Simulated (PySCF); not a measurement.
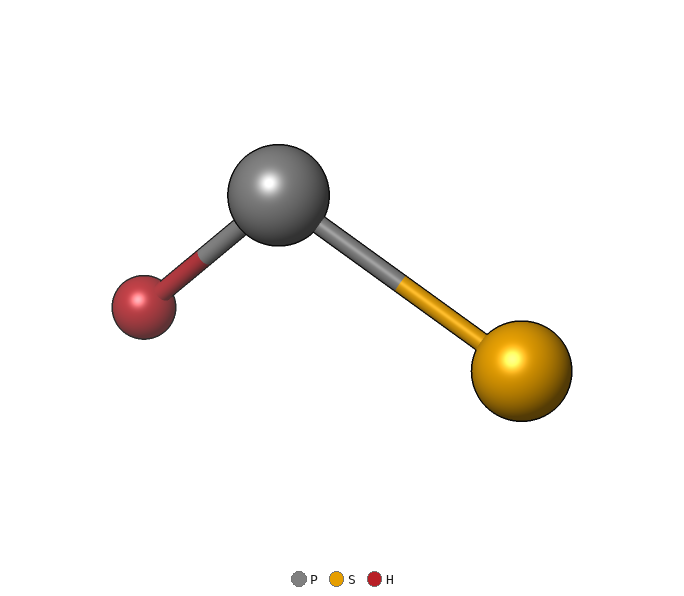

The geometry was computed by an optimisation with PBE0-D3(BJ)/def2-SVP. No frequency run is at hand to confirm it as a minimum.

**Give the formula.**

HPS, 3 atoms: 1 hydrogen, 1 phosphorus and 1 sulfur.

**How many bonds of each kind are drawn?**

1 P–S, 1 P–H.

The PBE0-D3(BJ)/def2-SVP geometry optimisation behind this (3 atoms in its input) took 1.7 s of wall time on one thread of Arm Neoverse V2, with a peak memory of 0.23 GiB. The host was shared, so the time is rough.
